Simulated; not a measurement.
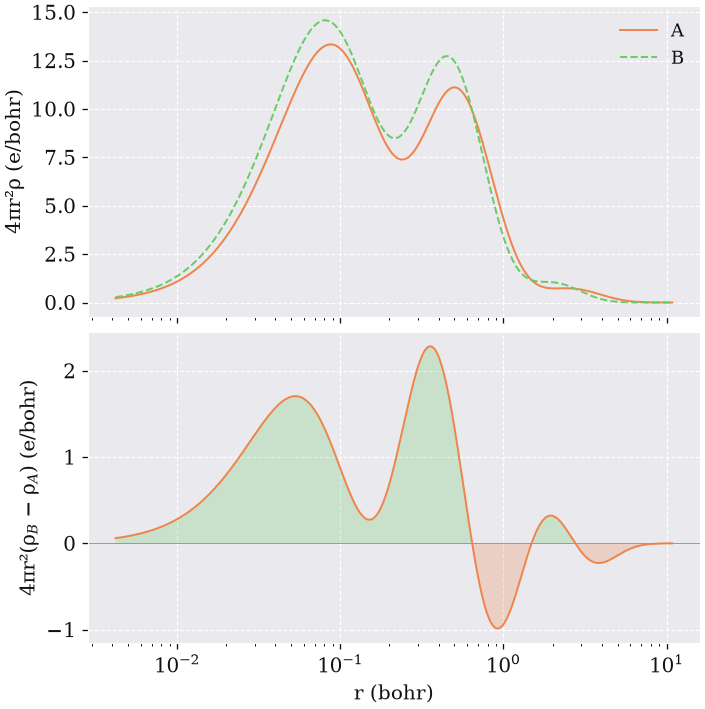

Two nuclei with the same 12 electrons, [Ne] 3s2, were computed: Al⁺; Mg. Level of theory: non-relativistic Kohn-Sham, r2SCAN, spin-unpolarised, spherical densities, point nucleus. Computed with the in-house radial solver.

The plot shows both radial densities and the radial density of run B less that of run A; on the logarithmic r axis, areas aren't charges.

Assign A and B and describe the change of the density.

Answer. A is Mg; B is Al⁺. B holds 1.1 electrons more than A where the difference is positive (most at r = 0.36 bohr) and 1.1 electrons fewer where it is negative (most at r = 0.92 bohr), with no net change. The larger nuclear charge draws every shell in.

Two timed runs behind this took 0.07 s of wall time each, on one thread (processor not recorded).
